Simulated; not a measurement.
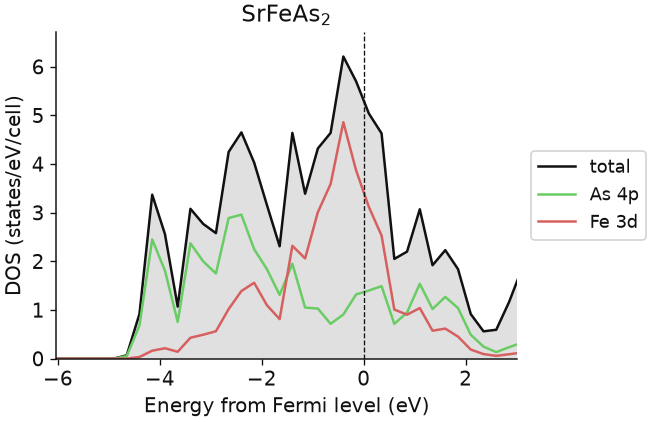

Write a caption that states what the plot shows.

Density of states of SrFeAs2 (defect cell), 4 atoms in the cell. Level of theory: DFT with PBE, PAW plane waves, no spin polarisation, 5×3×5 k mesh, 420 eV cutoff, Fermi-Dirac smearing of 0.1 eV. Energies are counted from the Fermi level. The partial curves are projected on Löwdin-orthogonalised atomic shells.

It is a metal. The density of states at the Fermi level is about 5.4 per eV and cell (mean within 0.25 eV), or 1.3 per atom. By projected weight, the states within 0.3 eV of the Fermi level are Fe 3d (70 %) and As 4p (25 %). Over the range shown, the centre of the Fe 3d weight lies 0.7 eV below the Fermi level, and about 70 % of the shell is filled. The tallest peak in the window is at −0.4 eV; by projected weight it is Fe 3d (80 %) and As 4p (15 %).

The run has no spin polarisation, so a magnetic state may lie lower. The atoms aren't at rest in this cell (largest force 2.6 eV/Å), so the relaxed material can differ.

Time and hardware: the run behind this (4 atoms in its input) needed 48 s of wall time on 2 threads (processor not recorded). The program was a development build.
